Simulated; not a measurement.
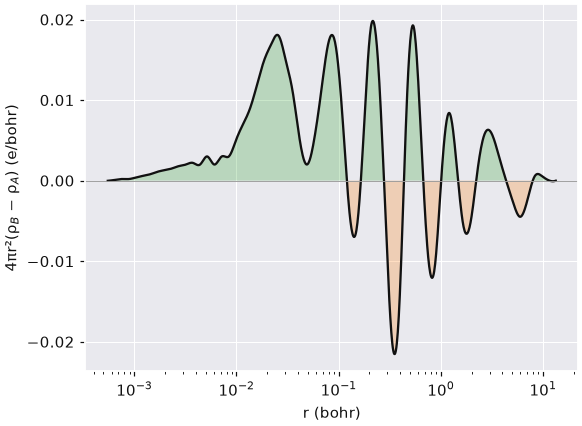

Atomic protactinium (Pa) in [Rn] 5f2 6d1 7s2 was computed by two methods: PBE; PW91. Both runs are scalar-relativistic and spherical. Computed with the in-house radial solver.

The plot shows the radial density of run B less that of run A; on the logarithmic r axis, areas aren't charges.

A is PBE and B is PW91.

### How do the two densities differ?

B holds 0.017 electrons more than A where the difference is positive (most at r = 0.22 bohr) and as many fewer where it is negative (most at r = 0.36 bohr), out of 91 electrons.

Of two timed runs behind this, the shorter took 0.22 s of wall time and the longer 0.23 s, on one thread (processor not recorded).
